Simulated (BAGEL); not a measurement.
**C2H4N2Si (SMILES C=N[SiH2]C#N): B3LYP/cc-pVDZ (density fitting with qzvpp-jkfit)**

Aim: the energy change on altering one bond length of C2H4N2Si at B3LYP/cc-pVDZ (density fitting with qzvpp-jkfit), from 2 runs. 

The results are computed with BAGEL 1.2.2.

1 further run of the same task is left out (set aside as unsound or not needed).

**1. The molecule**

C2H4N2Si has 9 atoms, charge 0, and is taken as a singlet. As SMILES, `C=N[SiH2]C#N`. Geometry: relaxed at GFN2-xTB. This is one conformer, not always the lowest.

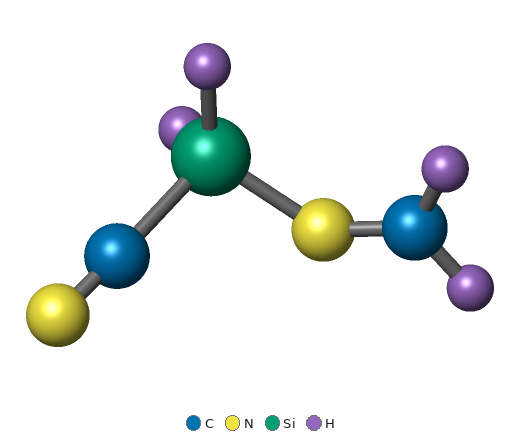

The structure, seen from a chosen angle (carbon blue, nitrogen yellow, silicon teal, hydrogen purple).

**2. A single-point energy at B3LYP/cc-pVDZ (density fitting with qzvpp-jkfit)**

File job.json:

```json
{ "bagel" : [

{
  "title" : "molecule",
  "basis" : "cc-pvdz.json",
  "df_basis" : "qzvpp-jkfit",
  "angstrom" : "true",
  "geometry" : [
    { "atom" : "C", "xyz" : [       1.347660,       0.824080,       0.994470 ] },
    { "atom" : "N", "xyz" : [       0.669680,       0.554920,      -0.015800 ] },
    { "atom" : "Si", "xyz" : [      -0.938530,       0.053400,      -0.349030 ] },
    { "atom" : "C", "xyz" : [      -0.643660,      -1.575130,      -1.217140 ] },
    { "atom" : "N", "xyz" : [      -0.496650,      -2.579230,      -1.746650 ] },
    { "atom" : "H", "xyz" : [       0.982050,       0.783810,       2.024350 ] },
    { "atom" : "H", "xyz" : [       2.384800,       1.127050,       0.872380 ] },
    { "atom" : "H", "xyz" : [      -1.877610,      -0.228690,       0.743450 ] },
    { "atom" : "H", "xyz" : [      -1.427720,       1.039790,      -1.306010 ] }
  ]
},

{
  "title" : "ks",
  "xc_func" : "b3lyp"
},

{
  "title" : "print",
  "file" : "orbitals.molden",
  "orbitals" : "true"
}

]}
```

The basis set cc-pVDZ is read from a file made from the Basis Set Exchange's data (not shown).

Started as:

```console
$ BAGEL_NUM_THREADS=1 BAGEL job.json > job.out
```

The program printed:

```text
* using 1 threads per process

  ===============================================================
  ===============================================================

  *** Geometry ***

  { "atom" : "C", "xyz" : [      2.546708,      1.557286,      1.879276 ] },
  { "atom" : "N", "xyz" : [      1.265512,      1.048647,     -0.029858 ] },
  { "atom" : "Si", "xyz" : [     -1.773565,      0.100911,     -0.659571 ] },
  { "atom" : "C", "xyz" : [     -1.216341,     -2.976564,     -2.300061 ] },
  { "atom" : "N", "xyz" : [     -0.938532,     -4.874038,     -3.300690 ] },
  { "atom" : "H", "xyz" : [      1.855806,      1.481186,      3.825467 ] },
  { "atom" : "H", "xyz" : [      4.506619,      2.129816,      1.648559 ] },
  { "atom" : "H", "xyz" : [     -3.548169,     -0.432161,      1.404917 ] },
  { "atom" : "H", "xyz" : [     -2.698000,      1.964918,     -2.468001 ] },

  Number of auxiliary basis functions:      504

  Since a DF basis is specified, we compute 2- and 3-index integrals:
    o Being stored without compression. Storage requirement is 0.036 GB

  Number of basis functions:       94
  Number of electrons      :       44

    * METHOD: MOLECULE                             0.16

  *** Kohn-Sham DFT ***

    * Removing 16112 points whose weight is below 1.00e-10
    * Grid points: 118042

  === Nuclear Repulsion ===
   185.8532080438

       - DIIS with orbital gradients will be used.

  === KS iteration (b3lyp / cc-pvdz.json) ===
      0       -445.09874955          0.10188295           0.27
      1       -435.76415356          0.15887814           0.26
      2       -436.39428213          0.12942044           0.26
      3       -456.01623219          0.13336730           0.26
      4       -464.31576296          0.08132440           0.26
      5       -450.00721343          0.13716696           0.25
      6       -469.82883819          0.06693814           0.25
      7       -474.00582280          0.06014466           0.25
      8       -474.60528018          0.06903219           0.25
      9       -477.50955437          0.01211375           0.25
     10       -477.23811396          0.02445212           0.26
     11       -477.60155053          0.00308476           0.25
     12       -477.60642667          0.00141208           0.25
     13       -477.60768490          0.00041399           0.25
     14       -477.60779430          0.00006477           0.25
     15       -477.60779830          0.00001115           0.25
     16       -477.60779836          0.00000662           0.25
     17       -477.60779839          0.00000193           0.26
     18       -477.60779839          0.00000064           0.25
     19       -477.60779839          0.00000020           0.25
     20       -477.60779839          0.00000008           0.25
     21       -477.60779839          0.00000003           0.25
     22       -477.60779839          0.00000001           0.25
    * SCF iteration converged.

    * Permanent dipole moment:
           (    0.006032,    -1.260113,    -1.185305) a.u.

    * METHOD: KS                                   6.42

    * METHOD: PRINT                                0.01

  ===============================================================
```

Run time: 6.9 s. Hardware: 1 thread of AMD EPYC 9R45 (Zen 5), shared host; peak memory 0.51 GiB.

**3. The distorted shape at the same level**

File job.json:

```json
{ "bagel": [

{
  "title": "molecule",
  "basis": "cc-pvdz.json",
  "df_basis": "qzvpp-jkfit",
  "angstrom": true,
  "geometry": [
    { "atom": "C", "xyz": [    2.151806,    1.074853,    1.161094 ] },
    { "atom": "N", "xyz": [    1.473826,    0.805693,    0.150824 ] },
    { "atom": "Si", "xyz": [   -0.938530,    0.053400,   -0.349030 ] },
    { "atom": "C", "xyz": [   -0.643660,   -1.575130,   -1.217140 ] },
    { "atom": "N", "xyz": [   -0.496650,   -2.579230,   -1.746650 ] },
    { "atom": "H", "xyz": [    1.786196,    1.034583,    2.190974 ] },
    { "atom": "H", "xyz": [    3.188946,    1.377823,    1.039004 ] },
    { "atom": "H", "xyz": [   -1.877610,   -0.228690,    0.743450 ] },
    { "atom": "H", "xyz": [   -1.427720,    1.039790,   -1.306010 ] }
  ]
},
{ "title": "ks", "xc_func": "b3lyp" },
{ "title": "print", "file": "orbitals.molden", "orbitals": true }

]}
```

The basis set cc-pVDZ is read from a file made from the Basis Set Exchange's data (not shown).

Started as:

```console
$ BAGEL_NUM_THREADS=1 BAGEL job.json > job.out
```

The program printed:

```text
* using 1 threads per process

  ===============================================================
  ===============================================================

  *** Geometry ***

  { "atom" : "C", "xyz" : [      4.066324,      2.031178,      2.194150 ] },
  { "atom" : "N", "xyz" : [      2.785127,      1.522539,      0.285016 ] },
  { "atom" : "Si", "xyz" : [     -1.773565,      0.100911,     -0.659571 ] },
  { "atom" : "C", "xyz" : [     -1.216341,     -2.976564,     -2.300061 ] },
  { "atom" : "N", "xyz" : [     -0.938532,     -4.874038,     -3.300690 ] },
  { "atom" : "H", "xyz" : [      3.375421,      1.955079,      4.140341 ] },
  { "atom" : "H", "xyz" : [      6.026235,      2.603708,      1.963433 ] },
  { "atom" : "H", "xyz" : [     -3.548169,     -0.432161,      1.404917 ] },
  { "atom" : "H", "xyz" : [     -2.698000,      1.964918,     -2.468001 ] },

  Number of auxiliary basis functions:      504

  Since a DF basis is specified, we compute 2- and 3-index integrals:
    o Being stored without compression. Storage requirement is 0.036 GB

  Number of basis functions:       94
  Number of electrons      :       44

    * METHOD: MOLECULE                             0.15

  *** Kohn-Sham DFT ***

    * Removing 14951 points whose weight is below 1.00e-10
    * Grid points: 119203

  === Nuclear Repulsion ===
   166.0263606591

       - DIIS with orbital gradients will be used.

  === KS iteration (b3lyp / cc-pvdz.json) ===
      0       -445.05934281          0.08809458           0.26
      1       -401.80133017          0.14344106           0.24
      2       -413.11515964          0.14292910           0.24
      3       -431.40899310          0.13369763           0.24
      4       -447.88666813          0.11258417           0.24
      5       -472.53626596          0.05937512           0.24
      6       -469.47980961          0.06824705           0.24
      7       -477.16803948          0.01993177           0.24
      8       -477.44649680          0.00995065           0.24
      9       -477.40682089          0.01165683           0.24
     10       -477.51884556          0.00203644           0.24
     11       -477.52004493          0.00149333           0.24
     12       -477.52160700          0.00013453           0.24
     13       -477.52161847          0.00005986           0.24
     14       -477.52162064          0.00002593           0.24
     15       -477.52162109          0.00000373           0.24
     16       -477.52162109          0.00000398           0.25
     17       -477.52162110          0.00000194           0.25
     18       -477.52162110          0.00000072           0.26
     19       -477.52162110          0.00000006           0.25
     20       -477.52162110          0.00000002           0.25
     21       -477.52162110          0.00000001           0.25
     22       -477.52162110          0.00000000           0.25
    * SCF iteration converged.

    * Permanent dipole moment:
           (    0.243735,    -1.145155,    -1.040351) a.u.

    * METHOD: KS                                   6.18

    * METHOD: PRINT                                0.01

  ===============================================================
```

Run time: 6.6 s. Hardware: 1 thread of AMD EPYC 9R45 (Zen 5), shared host; peak memory 0.52 GiB.

**4. What came out**

Level: B3LYP/cc-pVDZ (density fitting with qzvpp-jkfit).

| quantity | value |
| --- | --- |
| first shape: total energy | -477.60780 Eh |
| first shape: dipole moment | 4.40 D |
| first shape: HOMO energy | -7.18 eV |
| first shape: LUMO energy | -1.49 eV |
| first shape: HOMO–LUMO gap | 5.69 eV |
| distorted shape: total energy | -477.52162 Eh |
| distorted shape: dipole moment | 3.98 D |
| distorted shape: HOMO energy | -6.20 eV |
| distorted shape: LUMO energy | -2.88 eV |
| distorted shape: HOMO–LUMO gap | 3.32 eV |
| energy change with the N2–Si3 bond stretched from 1.717 to 2.576 Å | 2.345 eV |

In words: With the N2–Si3 bond stretched from 1.717 to 2.576 Å the energy rises by 2.35 eV (54 kcal/mol). The first shape isn't relaxed at this level, so the change isn't measured from a minimum. A restricted reference can't describe the breaking bond well at this length.
